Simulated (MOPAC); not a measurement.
**MNDO run of SrO (SMILES [O][Sr])**

Aim: the adiabatic ionisation energy of SrO at MNDO, from 2 runs. 

The calculation is run with MOPAC 23.2.5.

## (1) Starting point

SrO: 2 atoms, total charge 0, spin state singlet. SMILES: `[O][Sr]`. All atoms were displaced at random from a relaxed shape. The run starts from this shape.

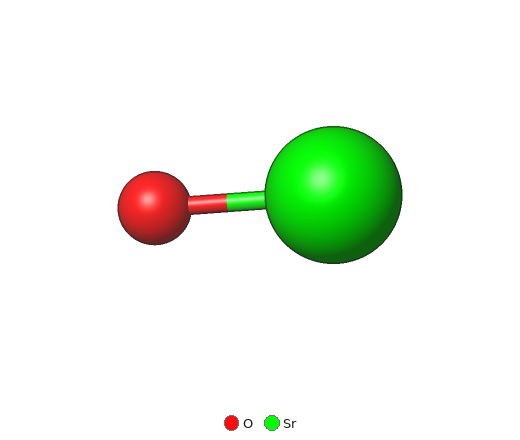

Viewed from a chosen angle; oxygen red, strontium green.

## (2) A structure relaxation at MNDO

run.mop reads:

```
PRECISE BONDS GNORM=0.02 CYCLES=300 EF DISP MNDO AUX(PRECISION=6) THREADS=1
OSr charge 0
[O][Sr]
O      0.005844     0.011029     0.039489
Sr    -0.010766     0.003601     1.959896
```

Command:

```console
$ mopac run.mop
```

run.out:

```text
MOPAC v23.2.5
MNDO CALCULATION RESULTS

 *  MNDO       - The MNDO Hamiltonian to be used
 *  PRECISE    - TIGHTER CRITERIA TO BE USED
 *  EF         - USE EF ROUTINE FOR MINIMUM SEARCH
 *  THREADS=1  - MULTI-THREADING NOT USED
 *  CYCLES=    - DO A MAXIMUM OF 300 STEPS
 *  GNORM      - EXIT WHEN GRADIENT NORM DROPS BELOW 0.020
 *  AUX        - OUTPUT AUXILIARY INFORMATION
 *  DISP       - PRINT DISPERSION AND HYDROGEN BOND ENERGIES
 *  BONDS      - FINAL BOND-ORDER MATRIX TO BE PRINTED
PRECISE BONDS GNORM=0.02 CYCLES=300 EF DISP MNDO AUX(PRECISION=6) THREADS=1
 OSr charge 0
 [O][Sr]
   ATOM   CHEMICAL          X               Y               Z
  NUMBER   SYMBOL      (ANGSTROMS)     (ANGSTROMS)     (ANGSTROMS)

     1       O          0.00584400  *   0.01102900  *   0.03948900  *
     2      Sr         -0.01076600  *   0.00360100  *   1.95989600  *

          CARTESIAN COORDINATES

    NO.       ATOM           X           Y           Z

     1         O          0.0058      0.0110      0.0395
     2        Sr         -0.0108      0.0036      1.9599

           Empirical Formula: O Sr  =     2 atoms

      MOLECULAR POINT GROUP   :   C*v

      RHF CALCULATION, NO. OF DOUBLY OCCUPIED LEVELS = 4

          Geometry optimization using EF

 ALL CONVERGERS ARE NOW FORCED ON
 SHIFT=10, PULAY ON, CAMP-KING ON
 AND ITERATION COUNTER RESET

          DIAGONAL MATRIX USED AS START HESSIAN

 CYCLE:     1 TIME:   0.109 TIME LEFT:  2.00D  GRAD.:     0.401 HEAT: -3.516054

 ALL CONVERGERS ARE NOW FORCED ON
 SHIFT=10, PULAY ON, CAMP-KING ON
 AND ITERATION COUNTER RESET

 CYCLE:     2 TIME:   0.109 TIME LEFT:  2.00D  GRAD.:     0.859 HEAT: -3.515597

 ALL CONVERGERS ARE NOW FORCED ON
 SHIFT=10, PULAY ON, CAMP-KING ON
 AND ITERATION COUNTER RESET

 CYCLE:     3 TIME:   0.109 TIME LEFT:  2.00D  GRAD.:     0.001 HEAT: -3.516182

     GRADIENT =  0.00067 IS LESS THAN CUTOFF =  0.02000

 -------------------------------------------------------------------------------
 PRECISE BONDS GNORM=0.02 CYCLES=300 EF DISP MNDO AUX(PRECISION=6) THREADS=1
 OSr charge 0
 [O][Sr]

     GEOMETRY OPTIMISED USING EIGENVECTOR FOLLOWING (EF).
     SCF FIELD WAS ACHIEVED

                              MNDO CALCULATION

          FINAL HEAT OF FORMATION =         -3.51618 KCAL/MOL =     -14.71171 KJ/MOL

          TOTAL ENERGY            =      -7818.88506 KCAL/MOL = ELECTRONIC ENERGY + CORE-CORE REPULSION
          ENERGY OF ATOMS         =       7815.36887 KCAL/MOL
                              SUM =         -3.51618 KCAL/MOL
          DISPERSION ENERGY       =          0.00000 KCAL/MOL
                              SUM =         -3.51618 KCAL/MOL = FINAL HEAT OF FORMATION

          TOTAL ENERGY            =       -339.05895 EV
          ELECTRONIC ENERGY       =       -403.97088 EV
          CORE-CORE REPULSION     =         64.91193 EV
          COSMO AREA              =        151.28 SQUARE ANGSTROMS
          COSMO VOLUME            =        172.16 CUBIC ANGSTROMS

          GRADIENT NORM           =          0.00067          =       0.00047 PER ATOM
          IONIZATION POTENTIAL    =          7.372592 EV
          HOMO LUMO ENERGIES (EV) =         -7.373 -1.379
          NO. OF FILLED LEVELS    =          4
          MOLECULAR WEIGHT        =        103.6194         POINT GROUP:  C*v

          MOLECULAR DIMENSIONS (Angstroms)

            Atom       Atom       Distance
           Sr     2    O     1     1.91959
           Sr     2    O     1     0.00000
            O     1   Sr     2     0.00000

          SCF CALCULATIONS        =          4

          WALL-CLOCK TIME         =      0.336 SECONDS
          COMPUTATION TIME        =      0.336 SECONDS

   ATOM   CHEMICAL          X               Y               Z
  NUMBER   SYMBOL      (ANGSTROMS)     (ANGSTROMS)     (ANGSTROMS)

     1       O          0.00584323  *   0.01102831  *   0.03994026  *
     2      Sr         -0.01076523  *   0.00360169  *   1.95944474  *

                             CARTESIAN COORDINATES

   1    O        0.005843225     0.011028307     0.039940258
   2   Sr       -0.010765225     0.003601693     1.959444742

           Empirical Formula: O Sr  =     2 atoms

      MOLECULAR POINT GROUP   :   C*v

                  EIGENVALUES
 -32.04832  -8.25557  -8.25557  -7.37259  -1.37920   0.86021   0.86021   3.36330

              NET ATOMIC CHARGES AND DIPOLE CONTRIBUTIONS

  ATOM NO.   TYPE          CHARGE      No. of ELECS.   s-Pop       p-Pop
    1          O          -0.700857        6.7009     1.83684     4.86402
    2         Sr           0.700857        1.2991     0.55776     0.74139
 DIPOLE           X         Y         Z       TOTAL
 POINT-CHG.    -0.056    -0.025     6.462     6.462
 HYBRID         0.005     0.002    -0.533     0.533
 SUM           -0.051    -0.023     5.929     5.929

          ATOMIC ORBITAL ELECTRON POPULATIONS

     Atom    s        px        py        pz
    1  O   1.83684   1.70468   1.70470   1.45464
    2 Sr   0.55776   0.29529   0.29530   0.15080

          BONDING CONTRIBUTION OF EACH M.O.

  0.6209  1.0068  1.0068  1.5288 -1.4416 -1.0068 -1.0068 -0.7082

            (VALENCIES)   BOND ORDERS

     1  O     (2.082)     2 Sr 2.082

     2 Sr     (2.082)     1  O 2.082

 *                    *
 * JOB ENDED NORMALLY *
 *                    *

 TOTAL JOB TIME:             0.34 SECONDS

 == MOPAC DONE ==
```

Run time: 0.37 s. Hardware: 1 thread of Arm Neoverse N1, shared host.

The path in brief:

| step | energy from the first frame kept (eV) | largest force (eV/Å) |
| --- | --- | --- |
| 0 | 0.0000 | 0.0123 |
| 1 | 0.0000 | 0.0263 |
| 2 | 0.0000 | 0.0000 |

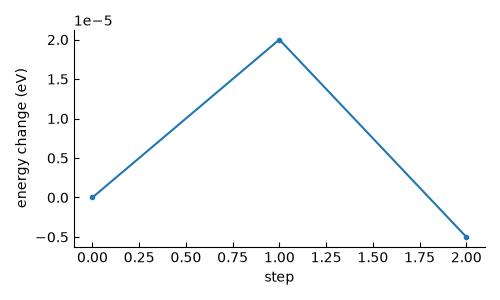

Energy along the run.

## (3) The doublet cation: a geometry optimisation at MNDO

mol.mop reads:

```
mndo charge=1 doublet cycles=300 disp gnorm=0.05 aux(precision=6) t=10m threads=1
OSr charge 1

O      0.005843 +1     0.011028 +1     0.039940 +1
Sr    -0.010765 +1     0.003602 +1     1.959445 +1
```

Command:

```console
$ mopac mol.mop
```

mol.out:

```text
MOPAC v23.2.5
MNDO CALCULATION RESULTS

 *  MNDO       - The MNDO Hamiltonian to be used
 *  DOUBLET    - SPIN STATE DEFINED AS A DOUBLET
 *
 *
 *
 *                 CHARGE ON SYSTEM = +1
 *
 *
 *
 *  THREADS=1  - MULTI-THREADING NOT USED
 *  CYCLES=    - DO A MAXIMUM OF 300 STEPS
 *  GNORM      - EXIT WHEN GRADIENT NORM DROPS BELOW 0.050
 *  AUX        - OUTPUT AUXILIARY INFORMATION
 *  DISP       - PRINT DISPERSION AND HYDROGEN BOND ENERGIES
mndo charge=1 doublet cycles=300 disp gnorm=0.05 aux(precision=6) t=10m threads=1
 OSr charge 1

   ATOM   CHEMICAL          X               Y               Z
  NUMBER   SYMBOL      (ANGSTROMS)     (ANGSTROMS)     (ANGSTROMS)

     1       O          0.00584300  *   0.01102800  *   0.03994000  *
     2      Sr         -0.01076500  *   0.00360200  *   1.95944500  *

          CARTESIAN COORDINATES

    NO.       ATOM           X           Y           Z

     1         O          0.0058      0.0110      0.0399
     2        Sr         -0.0108      0.0036      1.9594

           Empirical Formula: O Sr  =     2 atoms

      MOLECULAR POINT GROUP   :   C*v

 DOUBLET STATE CALCULATION

          UHF CALCULATION, NO. OF ALPHA ELECTRONS =    4
                           NO. OF BETA  ELECTRONS =    3

          Geometry optimization using EF

          DIAGONAL MATRIX USED AS START HESSIAN

 CYCLE:     1 TIME:   0.008 TIME LEFT: 10.00M  GRAD.:     0.935 HEAT:  115.4963
 CYCLE:     2 TIME:   0.000 TIME LEFT: 10.00M  GRAD.:     2.473 HEAT:  115.4997
 CYCLE:     3 TIME:   0.000 TIME LEFT: 10.00M  GRAD.:     0.043 HEAT:  115.4956

     GRADIENT =  0.04262 IS LESS THAN CUTOFF =  0.05000

 -------------------------------------------------------------------------------
 mndo charge=1 doublet cycles=300 disp gnorm=0.05 aux(precision=6) t=10m threads=1
 OSr charge 1

     GEOMETRY OPTIMISED USING EIGENVECTOR FOLLOWING (EF).
     SCF FIELD WAS ACHIEVED

                              MNDO CALCULATION

          FINAL HEAT OF FORMATION =        115.49558 KCAL/MOL =     483.23352 KJ/MOL

          TOTAL ENERGY            =      -7699.87329 KCAL/MOL = ELECTRONIC ENERGY + CORE-CORE REPULSION
          ENERGY OF ATOMS         =       7815.36887 KCAL/MOL
                              SUM =        115.49558 KCAL/MOL
          DISPERSION ENERGY       =          0.00000 KCAL/MOL
                              SUM =        115.49558 KCAL/MOL = FINAL HEAT OF FORMATION

          TOTAL ENERGY            =       -333.89811 EV
          ELECTRONIC ENERGY       =       -398.77317 EV
          CORE-CORE REPULSION     =         64.87506 EV
          COSMO AREA              =        151.36 SQUARE ANGSTROMS
          COSMO VOLUME            =        172.21 CUBIC ANGSTROMS

          GRADIENT NORM           =          0.04262          =       0.03014 PER ATOM
          IONIZATION POTENTIAL    =         13.851287 EV
          ALPHA SOMO LUMO (EV)    =        -14.865 -6.023
          BETA  SOMO LUMO (EV)    =        -13.851 -6.300
          NO. OF ALPHA ELECTRONS  =          4
          NO. OF BETA  ELECTRONS  =          3
          MOLECULAR WEIGHT        =        103.6194         POINT GROUP:  C*v

          MOLECULAR DIMENSIONS (Angstroms)

            Atom       Atom       Distance
           Sr     2    O     1     1.92140
           Sr     2    O     1     0.00000
            O     1   Sr     2     0.00000

          SCF CALCULATIONS        =          4

          WALL-CLOCK TIME         =      0.008 SECONDS
          COMPUTATION TIME        =      0.011 SECONDS

   ATOM   CHEMICAL          X               Y               Z
  NUMBER   SYMBOL      (ANGSTROMS)     (ANGSTROMS)     (ANGSTROMS)

     1       O          0.00584482  *   0.01102962  *   0.03903324  *
     2      Sr         -0.01076682  *   0.00360038  *   1.96035176  *

                             CARTESIAN COORDINATES

   1    O        0.005844822     0.011029621     0.039033237
   2   Sr       -0.010766822     0.003600379     1.960351763

           Empirical Formula: O Sr  =     2 atoms

      MOLECULAR POINT GROUP   :   C*v

          ALPHA EIGENVALUES
 -39.67998 -16.41850 -14.86538 -14.86538  -6.02324  -3.58240  -3.58240  -1.47704

           BETA EIGENVALUES
 -35.82519 -13.85129 -13.85129  -6.30019  -3.48046  -3.48046  -1.70321  -1.12210

              NET ATOMIC CHARGES AND DIPOLE CONTRIBUTIONS

  ATOM NO.   TYPE          CHARGE      No. of ELECS.   s-Pop       p-Pop
    1          O          -0.528822        6.5288     1.83753     4.69129
    2         Sr           1.528822        0.4712     0.09014     0.38104
 DIPOLE           X         Y         Z       TOTAL
 POINT-CHG.    -0.055    -0.024     6.305     6.305
 HYBRID        -0.008    -0.003     0.886     0.886
 SUM           -0.062    -0.028     7.191     7.191

          ATOMIC ORBITAL ELECTRON POPULATIONS

     Atom    s        px        py        pz
    1  O   1.83753   1.85705   1.85711   0.97713
    2 Sr   0.09014   0.14288   0.14288   0.09528

                    (SZ)    =    0.500000
                    (S**2)  =    0.755385

          ATOMIC ORBITAL SPIN POPULATIONS

    Atom   Total    s     px     py     pz
         Atomic
    1  O  1.0437  0.024  0.023  0.023  0.973
    2 Sr -0.0437  0.014 -0.023 -0.023 -0.011

 *                    *
 * JOB ENDED NORMALLY *
 *                    *

 TOTAL JOB TIME:             0.01 SECONDS

 == MOPAC DONE ==
```

Run time: 0.04 s. Hardware: 1 thread of Arm Neoverse N1, shared host.

Step by step:

| step | energy from the first frame kept (eV) | largest force (eV/Å) |
| --- | --- | --- |
| 0 | 0.0000 | 0.0287 |
| 1 | 0.0001 | 0.0758 |
| 2 | 0.0000 | 0.0013 |

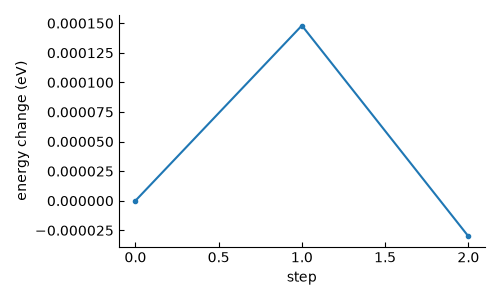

Energy along the run.

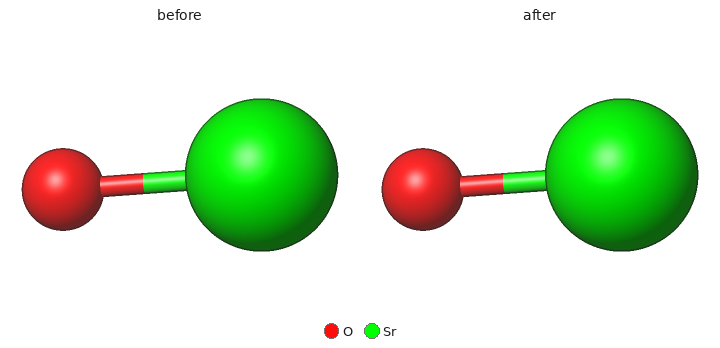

Before and after, at one scale.

After the run. Bond lengths: O1–Sr2 1.921 Å.

## (4) Summary of results

Level: MNDO.

| quantity | value |
| --- | --- |
| run 1, MNDO: total energy at the end | -12.46019 Eh |
| run 1, MNDO: dipole moment | 5.93 D |
| run 1, MNDO: HOMO energy | -7.37 eV |
| run 1, MNDO: LUMO energy | -1.38 eV |
| run 1, MNDO: HOMO–LUMO gap | 5.99 eV |
| run 1, MNDO: bond length | 1.920 Å |
| run 1, MNDO: heat of formation | -3.5 kcal/mol |
| doublet cation: total energy at the end | -12.27053 Eh |
| doublet cation: HOMO energy (over α and β) | -13.85 eV |
| doublet cation: LUMO energy (over α and β) | -6.30 eV |
| doublet cation: bond length | 1.921 Å |
| doublet cation: heat of formation | 115.5 kcal/mol |
| doublet cation: ⟨S²⟩ | 0.755 |
| adiabatic ionisation energy (to the doublet cation, no zero-point term) | 5.161 eV |

In words: The adiabatic ionisation energy (to the doublet cation, no zero-point term) is 5.16 eV (498 kJ/mol). The optimisation (run 1, MNDO) took 2 steps and changed the energy by -0.000 eV. The optimisation (doublet cation) took 2 steps and changed the energy by -0.000 eV.
